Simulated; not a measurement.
# GeI₂, SnI₂ and PbI₂: how the bands change down the column

GeI₂, SnI₂ and PbI₂ in single layers of one structure, each from a PBE calculation by the program. They differ in one element alone, Ge, Sn and Pb, which stand in one column of the periodic table. Each panel has its zero at its own valence-band top.

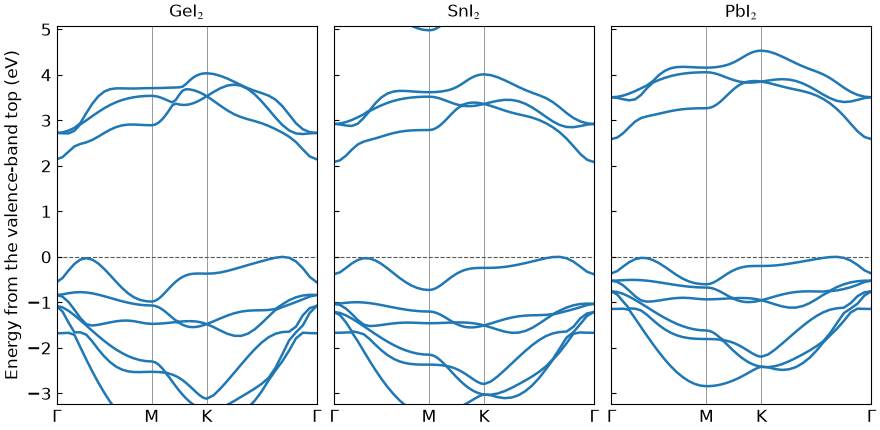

```
compound  a (Å)  gap on the path (eV)      kind                                     valence top  conduction bottom
    GeI₂   4.22                  2.14  indirect  between Γ and K (about 31 % of the way from Γ)                  Γ
    SnI₂   4.47                  2.08  indirect  between Γ and K (about 31 % of the way from Γ)                  Γ
    PbI₂   4.55                  2.59  indirect  between Γ and K (about 31 % of the way from Γ)                  Γ
```

The gap doesn't follow the column: GeI₂ has 2.14 eV, SnI₂ has 2.08 eV and PbI₂ has 2.59 eV. All three gaps are indirect on this path. Spin–orbit coupling is left out, which matters most for the heaviest of them.

What the underlying runs cost (SCF, bands and DOS, PBE-D3(BJ), 3 atoms, k-mesh 12×12×1, cutoff 420 eV), on shared hosts:

| formula | hardware | wall time |
| --- | --- | --- |
| GeI2 | 2 threads of Arm Neoverse V1 | 22 s |
| SnI2 | 2 threads of Arm Neoverse V1 | 24 s |
| PbI2 | 2 threads of Arm Neoverse V2 | 26 s |
